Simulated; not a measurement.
```sh
dft run in.yaml --threads 2 --pin off --events-out ev --progress --plain --max-ram 4352MiB
```

```yaml
crystal:
  periodic: [false, false, false]
  atoms:
    - {symbol: N, position_ang: [-0.526298, 0.212180, -0.009192]}
    - {symbol: C, position_ang: [0.799053, 0.784778, -0.259813]}
    - {symbol: Al, position_ang: [-0.246329, -1.639593, 1.232294]}
    - {symbol: H, position_ang: [-1.114176, 0.874618, 0.484534]}
    - {symbol: H, position_ang: [-0.985753, -0.020900, -0.882558]}
    - {symbol: H, position_ang: [0.763434, 1.698462, -0.857346]}
    - {symbol: H, position_ang: [1.410250, 0.043769, -0.778935]}
    - {symbol: H, position_ang: [1.274450, 1.004760, 0.698262]}
basis:
  gaussian: {orbitals: def2-TZVPP}
magnetization: {spin_polarized: true, initial_magnetization: 1}
hamiltonian: {xc: pbe0, dispersion: d4}
output: {orbitals: {seedname: orbitals}}
```

What structure does this define?

It has 8 atoms: 1 carbon, 5 hydrogen, 1 aluminium and 1 nitrogen (CH₅AlN). The point group is Cs. It is an open-shell species. Coordination: 1 N tetrahedral; 1 C tetrahedral.

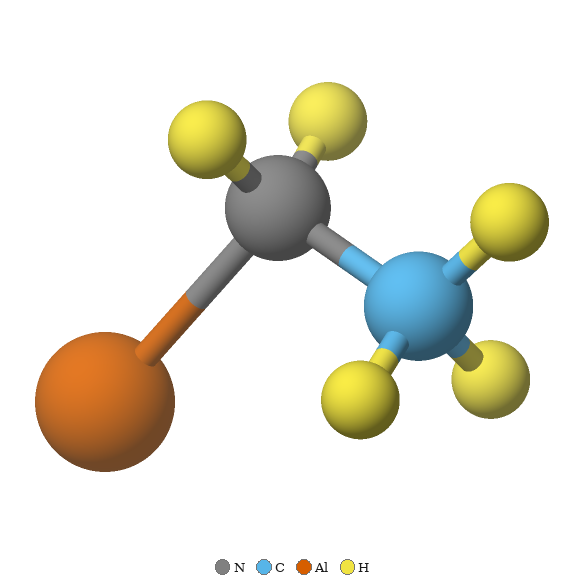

The PBE0-D4/def2-TZVPP run behind this (8 atoms in its input) needed 20 s on 2 threads of Arm Neoverse V1. The host was shared, and the program was a development build.
